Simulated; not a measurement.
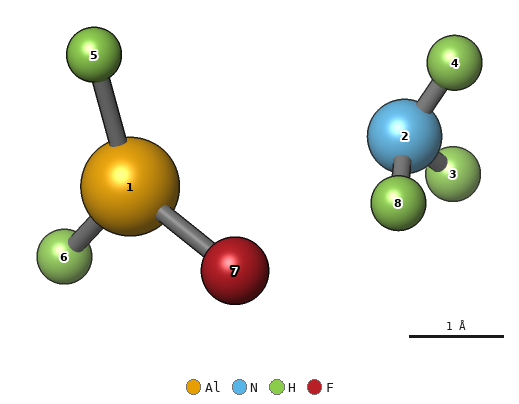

Figure 1. The structure as given in the input (ball-and-stick view, seen at a tilt; atoms are numbered from 1 in the order of the input). Sticks mark near contacts.

# Run report: AlNH$_{5}$F, geometry relaxation (part 1 of 2)

- system: AlNH$_{5}$F
- method: RKS B3LYP-D4/def2-SVP

It belongs to a series of runs on one base structure; here: end point B relaxed. Figures and captions count atoms from 1; the log counts them from 0 in places.

### Input file
```yaml
crystal:
  periodic: [false, false, false]
  atoms:
    - { symbol: Al, position_ang: [-0.066808, 0.41788, -0.555477] }
    - { symbol: "N", position_ang: [-0.024848, 0.106575, 2.525816] }
    - { symbol: H, position_ang: [-0.79314, -0.148606, 3.145469] }
    - { symbol: H, position_ang: [0.843702, 0.047104, 3.054866] }
    - { symbol: H, position_ang: [1.400629, -0.039531, -0.902758] }
    - { symbol: H, position_ang: [-1.406833, -0.231732, -1.077293] }
    - { symbol: F, position_ang: [-0.218283, 1.887574, 0.264834] }
    - { symbol: H, position_ang: [-0.15142, 1.097235, 2.236743] }
basis:
  gaussian: { orbitals: def2-SVP }
hamiltonian:
  xc: b3lyp
  dispersion: d4
relax:
  f_tol: 0.03
  max_steps: 50
output:
  orbitals: {}
```

Hardware: 1 thread of Intel Xeon (Granite Rapids), 32 GiB of memory available, shared host.

Command:
```bash
dft run input.yaml --threads 1 --pin off --max-ram 2048MiB --backend cpu --events-out ev --progress --plain --runs-dir out
```

### What the program printed
```
The last accepted step is kept in [file] (removed where the run ends without a failure and the disk answers)
Engine: dft, x86_64-unknown-linux-gnu
Functional definition: B3LYP
  parameter a0 = 0.2
  parameter ax = 0.72
  parameter ac = 0.81
  exchange = (1 - a0 - ax)*slater_x + ax*b88_x + a0*exact_x
  correlation = (1 - ac)*vwn_rpa_c + ac*lyp_c
739 factors; integrals over basis functions are off by at most 5.1e-4 eV
mean field evaluation 1: about -10875.7083 eV, gradient 6.0e1 eV
mean field evaluation 2: about -10863.4950 eV, gradient 9.5e1 eV
mean field evaluation 4: about -10882.4252 eV, gradient 2.0e0 eV
mean field evaluation 8: about -10882.4420 eV, gradient 1.9e-2 eV
mean field -10882.44198940 eV, -399.9223667263 hartree, gradient 4.9e-5 eV, S^2 0.000000; 0 other end points of the search recorded, 0 dependent functions left out
the calculation of the forces begins
reference -10882.44224962 eV, -399.9223762891 hartree; 17, 17 occupied and 54, 54 virtual orbitals, 739 factors
relax step   1: F+E_penalty+E_count = -10882.57974089 eV  Δ(F+E_penalty+E_count) = +0.000e0 eV  max|allowed force component| = 9.147e-1 eV/Å  Δτ_max = 0.0000 Å  (21 SCF iters, accepted)
these checks for a lower state are left out or cut short: starts, cluster_reference, orbital_swaps, neighbouring_geometries, increment
739 factors; integrals over basis functions are off by at most 4.9e-4 eV
mean field evaluation 16: about -10882.6374 eV, gradient 2.8e-1 eV
mean field -10882.63774336 eV, -399.9295605518 hartree, gradient 2.2e-5 eV, S^2 0.000000; 0 other end points of the search recorded, 0 dependent functions left out
the calculation of the forces begins
reference -10882.63799942 eV, -399.9295699618 hartree; 17, 17 occupied and 54, 54 virtual orbitals, 739 factors
relax step   2: F+E_penalty+E_count = -10882.78149757 eV  Δ(F+E_penalty+E_count) = -2.018e-1 eV  max|allowed force component| = 7.623e-1 eV/Å  Δτ_max = 0.1944 Å  (26 SCF iters, accepted)
these checks for a lower state are left out or cut short: starts, cluster_reference, orbital_swaps, neighbouring_geometries, increment
739 factors; integrals over basis functions are off by at most 5.5e-4 eV
mean field -10882.93721290 eV, -399.9405658543 hartree, gradient 1.6e-5 eV, S^2 0.000000; 0 other end points of the search recorded, 0 dependent functions left out
the calculation of the forces begins
reference -10882.93746210 eV, -399.9405750123 hartree; 17, 17 occupied and 54, 54 virtual orbitals, 739 factors
relax step   3: F+E_penalty+E_count = -10883.08844254 eV  Δ(F+E_penalty+E_count) = -3.069e-1 eV  max|allowed force component| = 1.115e0 eV/Å  Δτ_max = 0.1979 Å  (26 SCF iters, accepted)
these checks for a lower state are left out or cut short: starts, cluster_reference, orbital_swaps, neighbouring_geometries, increment
739 factors; integrals over basis functions are off by at most 5.9e-4 eV
mean field evaluation 32: about -10883.2166 eV, gradient 4.6e-4 eV
mean field -10883.21661067 eV, -399.9508335329 hartree, gradient 1.2e-5 eV, S^2 0.000000; 0 other end points of the search recorded, 0 dependent functions left out
the calculation of the forces begins
reference -10883.21685222 eV, -399.9508424097 hartree; 17, 17 occupied and 54, 54 virtual orbitals, 739 factors
relax step   4: F+E_penalty+E_count = -10883.37636992 eV  Δ(F+E_penalty+E_count) = -2.879e-1 eV  max|allowed force component| = 9.804e-1 eV/Å  Δτ_max = 0.1967 Å  (26 SCF iters, accepted)
these checks for a lower state are left out or cut short: starts, cluster_reference, orbital_swaps, neighbouring_geometries, increment
739 factors; integrals over basis functions are off by at most 5.6e-4 eV
mean field -10883.32380350 eV, -399.9547727969 hartree, gradient 7.1e-6 eV, S^2 0.000000; 0 other end points of the search recorded, 0 dependent functions left out
the calculation of the forces begins
reference -10883.32404054 eV, -399.9547815079 hartree; 17, 17 occupied and 54, 54 virtual orbitals, 739 factors
relax step   5: F+E_penalty+E_count = -10883.48602670 eV  Δ(F+E_penalty+E_count) = -1.097e-1 eV  max|allowed force component| = 8.726e-1 eV/Å  Δτ_max = 0.1720 Å  (25 SCF iters, accepted)
these checks for a lower state are left out or cut short: starts, cluster_reference, orbital_swaps, neighbouring_geometries, increment
739 factors; integrals over basis functions are off by at most 5.4e-4 eV
mean field -10883.36865384 eV, -399.9564210164 hartree, gradient 6.9e-5 eV, S^2 0.000000; 0 other end points of the search recorded, 0 dependent functions left out
the calculation of the forces begins
reference -10883.36889077 eV, -399.9564297234 hartree; 17, 17 occupied and 54, 54 virtual orbitals, 739 factors
relax step   6: F+E_penalty+E_count = -10883.53046365 eV  Δ(F+E_penalty+E_count) = -4.444e-2 eV  max|allowed force component| = 2.816e-1 eV/Å  Δτ_max = 0.0928 Å  (22 SCF iters, accepted)
these checks for a lower state are left out or cut short: starts, cluster_reference, orbital_swaps, neighbouring_geometries, increment
739 factors; integrals over basis functions are off by at most 5.5e-4 eV
mean field -10883.37923224 eV, -399.9568097654 hartree, gradient 4.8e-6 eV, S^2 0.000000; 0 other end points of the search recorded, 0 dependent functions left out
the calculation of the forces begins
reference -10883.37946843 eV, -399.9568184454 hartree; 17, 17 occupied and 54, 54 virtual orbitals, 739 factors
relax step   7: F+E_penalty+E_count = -10883.54046814 eV  Δ(F+E_penalty+E_count) = -1.000e-2 eV  max|allowed force component| = 1.250e-1 eV/Å  Δτ_max = 0.0769 Å  (25 SCF iters, accepted)
these checks for a lower state are left out or cut short: starts, cluster_reference, orbital_swaps, neighbouring_geometries, increment
739 factors; integrals over basis functions are off by at most 5.6e-4 eV
mean field -10883.38124017 eV, -399.9568835554 hartree, gradient 5.1e-6 eV, S^2 0.000000; 0 other end points of the search recorded, 0 dependent functions left out
the calculation of the forces begins
reference -10883.38147631 eV, -399.9568922337 hartree; 17, 17 occupied and 54, 54 virtual orbitals, 739 factors
relax step   8: F+E_penalty+E_count = -10883.54269918 eV  Δ(F+E_penalty+E_count) = -2.231e-3 eV  max|allowed force component| = 5.939e-2 eV/Å  Δτ_max = 0.0390 Å  (26 SCF iters, accepted)
these checks for a lower state are left out or cut short: starts, cluster_reference, orbital_swaps, neighbouring_geometries, increment
739 factors; integrals over basis functions are off by at most 5.6e-4 eV
mean field evaluation 64: about -10883.3818 eV, gradient 5.2e-4 eV
mean field -10883.38178093 eV, -399.9569034282 hartree, gradient 9.5e-6 eV, S^2 0.000000; 0 other end points of the search recorded, 0 dependent functions left out
the calculation of the forces begins
reference -10883.38201702 eV, -399.9569121041 hartree; 17, 17 occupied and 54, 54 virtual orbitals, 739 factors
relax step   9: F+E_penalty+E_count = -10883.54315318 eV  Δ(F+E_penalty+E_count) = -4.540e-4 eV  max|allowed force component| = 3.439e-2 eV/Å  Δτ_max = 0.0099 Å  (21 SCF iters, accepted)
these checks for a lower state are left out or cut short: starts, cluster_reference, orbital_swaps, neighbouring_geometries, increment
739 factors; integrals over basis functions are off by at most 5.6e-4 eV
mean field -10883.38187590 eV, -399.9569069183 hartree, gradient 8.7e-6 eV, S^2 0.000000; 0 other end points of the search recorded, 0 dependent functions left out
the calculation of the forces begins
reference -10883.38211203 eV, -399.9569155959 hartree; 17, 17 occupied and 54, 54 virtual orbitals, 739 factors
relax step  10: F+E_penalty+E_count = -10883.54322353 eV  Δ(F+E_penalty+E_count) = -7.035e-5 eV  max|allowed force component| = 5.065e-3 eV/Å  Δτ_max = 0.0051 Å  (20 SCF iters, accepted)
```

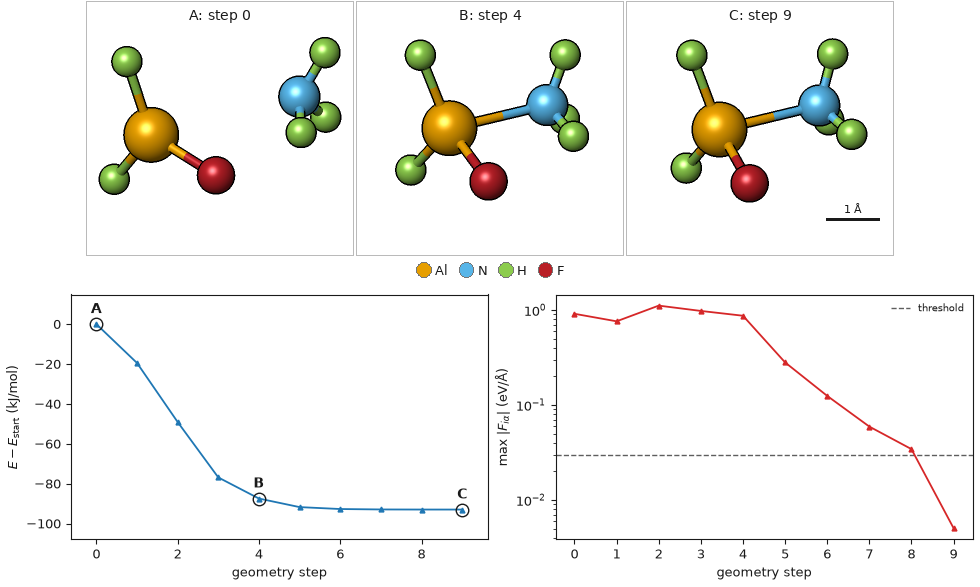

Figure 2. Frames of the relaxation (ball-and-stick view, seen at a tilt) above the curves, on which the letters mark them (the first geometry is step 0 here and step 1 in the log).

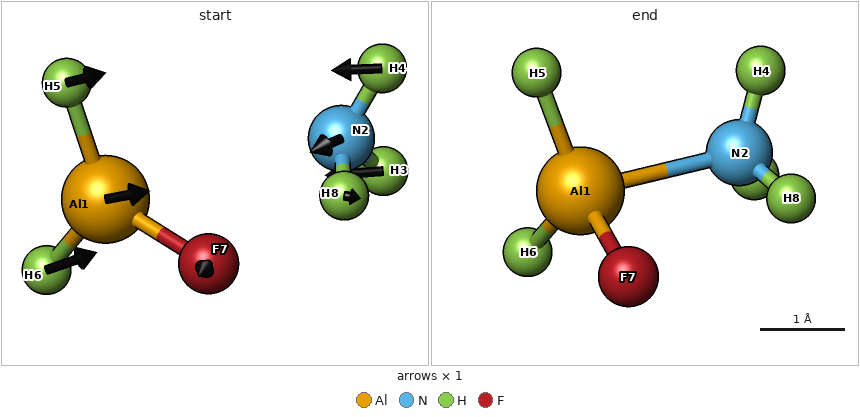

Figure 3. Before (left) and after (right) the relaxation, at one scale (ball-and-stick view, seen at a tilt). The black arrows give the displacements, at true length. The energy falls by 93.0 kJ/mol in 9 geometry steps. Largest force component: 0.91 eV/Å at the start, 0.0051 eV/Å at the end. The largest move after the best rigid fit is that of H3, 0.71 Å. By element the largest moves are H 0.71 Å, Al 0.56 Å, N 0.48 Å, F 0.31 Å. Among the contacts that change: Al1–N2 3.097 → 2.074 Å, Al1–H5 1.576 → 1.593 Å, N2–H8 1.040 → 1.025 Å, Al1–F7 1.690 → 1.698 Å. New bonds form: Al1–N2 (3.10 → 2.07 Å). Among the angles that change: H5–Al1–H6 126.8° → 121.9°. (Atoms are counted from 1 in the order of the input.)

```
739 factors; integrals over basis functions are off by at most 5.6e-4 eV
mean field -10883.38187590 eV, -399.9569069183 hartree, gradient 8.7e-6 eV, S^2 0.000000; 1 other end points of the search recorded, 0 dependent functions left out
the calculation of the forces begins
reference -10883.38211203 eV, -399.9569155959 hartree; 17, 17 occupied and 54, 54 virtual orbitals, 739 factors
Total energy: -10883.54345966 eV, -399.9628450118 hartree
Atom 0 at    -0.050119     0.437142     0.008369 Å, force    -0.000335     0.000783     0.001537 eV/Å
Atom 1 at    -0.043915     0.246875     2.073120 Å, force    -0.000115     0.005065     0.002605 eV/Å
Atom 2 at    -0.814475    -0.311746     2.447262 Å, force     0.000113     0.000518    -0.000373 eV/Å
Atom 3 at     0.829883    -0.120628     2.456879 Å, force    -0.000754    -0.000152     0.000044 eV/Å
Atom 4 at     1.400720    -0.093075    -0.380392 Å, force     0.002755    -0.001044    -0.001504 eV/Å
Atom 5 at    -1.371691    -0.354947    -0.395738 Å, force    -0.002216    -0.001967    -0.001283 eV/Å
Atom 6 at    -0.210468     2.126663     0.067247 Å, force    -0.000259     0.001669     0.000144 eV/Å
Atom 7 at    -0.156937     1.206215     2.415454 Å, force     0.000812    -0.004873    -0.001171 eV/Å
Dipole moment:     0.026975    -0.349974     1.144752 e Å
```

The B3LYP-D4/def2-SVP relaxation behind this (8 atoms in its input) took 13 s of wall time on one thread of Intel Xeon 6975P-C (Granite Rapids). The machine was shared with other jobs. The program was a development build.
